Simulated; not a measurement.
# revPBE/cc-pVDZ run of CH2BrF (bromofluoromethane)

Aim: the vertical ionisation energy of CH2BrF (bromofluoromethane) at revPBE/cc-pVDZ, from 2 runs. 

Program for the calculation: unnamed code.

59 further runs of the same task are left out: 59 set aside as unsound or not needed.

### 1 The molecule

The species is CH2BrF (5 atoms), meant as a singlet with charge 0. As SMILES, `FCBr`. Geometry: relaxed at PBE0-D4/def2-TZVP.

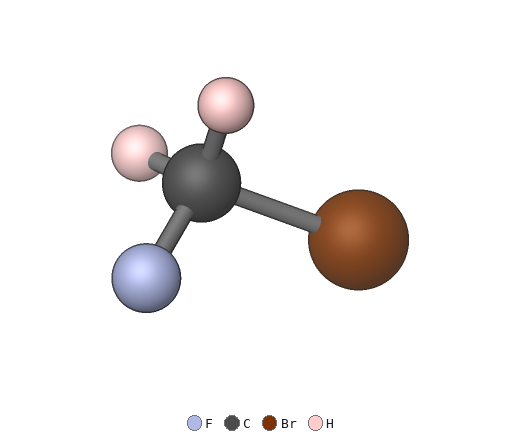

The structure, seen from a chosen angle (fluorine light blue, carbon dark grey, bromine brown, hydrogen pink).

### 2 The energy at revPBE/cc-pVDZ

in.yaml reads:

```yaml
crystal:
  periodic: [false, false, false]
  atoms:
    - {symbol: F, position_ang: [0.686900, 1.170700, 0.163000]}
    - {symbol: C, position_ang: [0.150000, -0.066700, 0.076600]}
    - {symbol: Br, position_ang: [-1.544900, -0.012500, -0.855200]}
    - {symbol: H, position_ang: [0.807700, -0.713600, -0.500400]}
    - {symbol: H, position_ang: [-0.049700, -0.451500, 1.074600]}
basis:
  gaussian: {orbitals: cc-pVDZ}
magnetization: {spin_polarized: false, initial_magnetization: 0}
hamiltonian: {xc: {name: revPBE}}
accuracy: high
output: {orbitals: {seedname: orbitals}}
```

Launch:

```console
$ dft run in.yaml --threads 1 --pin off --max-ram 3480MiB --events-out events.jsonl --progress --plain --runs-dir runs
```

What it wrote:

```text
Warning: RAYON_NUM_THREADS=1 ignored (pool sized by the plan → 1); use --threads N
Functional definition: revPBE
  name "revPBE"
  parameter kappa = 1.245
  parameter beta = 0.06672455060314922
  exchange = pbe_x(kappa = kappa, mu = beta*pi^2/3)
  correlation = pbe_c(beta = beta)
1379 factors; integrals over basis functions are off by at most 4.6e-9 eV
mean field evaluation 1: about -73822.7515 eV, gradient 2.8e1 eV
mean field evaluation 2: about -73820.2352 eV, gradient 4.2e1 eV
mean field evaluation 4: about -73824.6140 eV, gradient 9.7e-1 eV
mean field evaluation 8: about -73824.6126 eV, gradient 1.9e-2 eV
mean field evaluation 16: about -73824.6126 eV, gradient 7.3e-7 eV
mean field -73824.61264118 eV, -2713.0044744437 hartree, gradient 3.0e-8 eV, S^2 0.000000; 0 other end points of the search recorded, 0 dependent functions left out
reference -73824.61264390 eV, -2713.0044745437 hartree; 26, 26 occupied and 39, 39 virtual orbitals, 1379 factors
Total energy: -73824.61264390 eV, -2713.0044745437 hartree
```

Run time: 3.9 s. Hardware: 1 thread of Arm Neoverse V2, shared host; peak memory 0.15 GiB.

### 3 The doublet cation at the same level

job.yaml reads:

```yaml
crystal:
  periodic: [false, false, false]
  atoms:
    - {symbol: F, position_ang: [0.686900, 1.170700, 0.163000]}
    - {symbol: C, position_ang: [0.150000, -0.066700, 0.076600]}
    - {symbol: Br, position_ang: [-1.544900, -0.012500, -0.855200]}
    - {symbol: H, position_ang: [0.807700, -0.713600, -0.500400]}
    - {symbol: H, position_ang: [-0.049700, -0.451500, 1.074600]}
basis:
  gaussian:
    orbitals: cc-pVDZ
hamiltonian:
  xc: {name: revPBE}
total_charge: 1
output: {orbitals: {seedname: orbitals}}
accuracy: high
magnetization:
  spin_polarized: true
  initial_magnetization: 1
```

Launch:

```console
$ dft run job.yaml --threads 1 --pin off --max-ram 3480MiB --events-out events.jsonl --progress --plain --runs-dir runs
```

What it wrote:

```text
Warning: RAYON_NUM_THREADS=1 ignored (pool sized by the plan → 1); use --threads N
[... 6 set-up lines as earlier in the session ...]
1376 factors; integrals over basis functions are off by at most 4.6e-9 eV
mean field evaluation 1: about -73801.1332 eV, gradient 5.4e1 eV
mean field evaluation 2: about -73709.9049 eV, gradient 1.5e2 eV
mean field evaluation 4: about -73811.3192 eV, gradient 2.2e1 eV
mean field evaluation 8: about -73814.1139 eV, gradient 5.5e-1 eV
mean field evaluation 16: about -73814.1123 eV, gradient 7.1e-5 eV
mean field evaluation 32: about -73813.8119 eV, gradient 3.4e0 eV
mean field -73814.11225677 eV, -2712.6185924340 hartree, gradient 6.7e-8 eV, S^2 0.751292; 5 other end points of the search recorded, 0 dependent functions left out
reference -73814.11225951 eV, -2712.6185925347 hartree; 26, 25 occupied and 39, 40 virtual orbitals, 1376 factors
Total energy: -73814.11225951 eV, -2712.6185925347 hartree
```

Run time: 9 s. Hardware: 1 thread of Arm Neoverse V2, shared host; peak memory 0.19 GiB.

### 4 What came out

At revPBE/cc-pVDZ:

| quantity | value |
| --- | --- |
| singlet CH2BrF: total energy | -2713.00447 Eh |
| singlet CH2BrF: HOMO energy | -6.66 eV |
| singlet CH2BrF: LUMO energy | -0.82 eV |
| singlet CH2BrF: HOMO–LUMO gap | 5.85 eV |
| doublet cation: total energy | -2712.61859 Eh |
| doublet cation: HOMO energy (highest over α and β) | -14.68 eV |
| doublet cation: LUMO energy (lowest over α and β) | -14.23 eV |
| doublet cation: ⟨S²⟩ | 0.751 |
| vertical ionisation energy (to the doublet cation) | 10.500 eV |

**Reading.** Removing an electron at fixed nuclei costs 10.50 eV (1013 kJ/mol). −ε(HOMO) before ionisation, 6.66 eV, is 3.84 eV below this ionisation energy.
